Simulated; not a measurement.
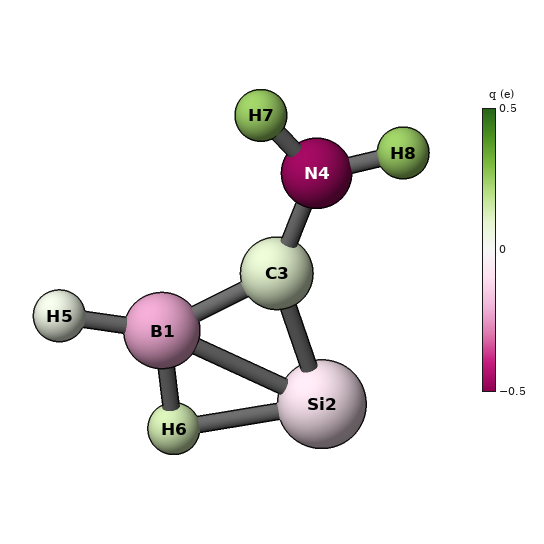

Atoms are coloured by their Mulliken charges. Computed geometry: PBE0-D4/def2-TZVP optimisation. No frequency run is at hand to confirm it as a minimum. Level of theory: RKS PBE0-D4/def2-TZVP.

Give the Mulliken charges atom by atom.

```json
{"atom": "B1", "value (e)": "−0.22"}
{"atom": "Si2", "value (e)": "−0.08"}
{"atom": "C3", "value (e)": "0.09"}
{"atom": "N4", "value (e)": "−0.46"}
{"atom": "H5", "value (e)": "0.04"}
{"atom": "H6", "value (e)": "0.13"}
{"atom": "H7", "value (e)": "0.24"}
{"atom": "H8", "value (e)": "0.24"}
```

Mulliken values depend strongly on the basis set and can even reverse the polarity of a bond.

Time and hardware: the PBE0-D4/def2-TZVP run behind this (8 atoms in its input) took 21 s of wall time on 2 threads of Arm Neoverse V1. The host was shared, and the program was a development build.
